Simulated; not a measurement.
System: MnH₂O₂, space group Cmcm, 20 atoms in the cell, a structure borrowed from another compound.

```xyz
20
Lattice="2.8401 0.0000 0.0000 2.8401 -12.0873 0.0000 0.0000 0.0000 -3.6627" Properties=species:S:1:pos:R:3 pbc="T T T"
Mn    2.8401   -3.8341   -2.7470
Mn    4.2602   -9.8777   -2.7470
Mn    1.4201   -2.2096   -0.9157
Mn    2.8401   -8.2532   -0.9157
O     1.4201   -2.5359   -2.7470
O     2.8401   -8.5795   -2.7470
O     2.8401   -3.5077   -0.9157
O     4.2602   -9.5514   -0.9157
O     1.4201   -5.0525   -2.7470
O     2.8401  -11.0961   -2.7470
O     2.8401   -0.9912   -0.9157
O     4.2602   -7.0348   -0.9157
H     1.4201   -5.8188   -2.2255
H     2.8401  -11.8624   -2.2255
H     2.8401   -0.2248   -0.3941
H     4.2602   -6.2685   -0.3941
H     2.8401   -0.2248   -1.4372
H     4.2602   -6.2685   -1.4372
H     1.4201   -5.8188   -3.2686
H     2.8401  -11.8624   -3.2686
```

Level of theory: DFT with PBE, PAW plane waves, Ueff = 3.65 eV on Mn d, spin-polarised, 6×2×5 k mesh, 420 eV cutoff, Fermi-Dirac smearing of 0.1 eV.

What will the density of states look like?

It is a metal. The density of states at the Fermi level is about 3.8 per eV and cell (mean within 0.25 eV), or 0.19 per atom. By projected weight, the states within 0.3 eV of the Fermi level are Mn (50 %), O (30 %) and H (20 %). At the Fermi level spin up gives about 0.83 and spin down about 3 states per eV, a polarisation (up − down)/(up + down) of about −0.6. The two spin channels differ: the cell has a net moment of 0.8 μB, with spin down in the majority. Local moments are larger (8.1 μB in all) and partly cancel.

This magnetic state lies 5 meV an atom above the lowest one found. The structure was built from a prototype or by substitution, so it need not be a known phase. The atoms aren't at rest in this cell (largest force 5.1 eV/Å), so the relaxed material can differ. The cell is at 86 GPa in this functional.

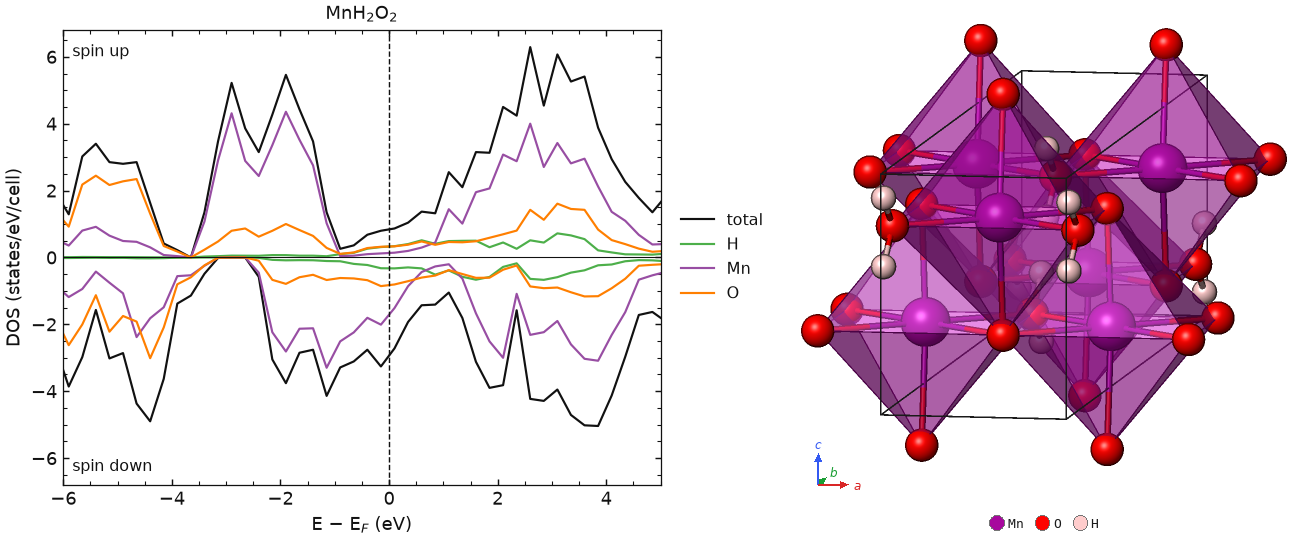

Density of states, beside the structure. Energies are counted from the Fermi level. The partial curves are projected on Löwdin-orthogonalised atomic shells. Spin-down states are drawn negative.

Time and hardware: the run behind this (20 atoms in its input) took 2.1 min (wall time) on 4 threads (processor not recorded). The program was a development build.
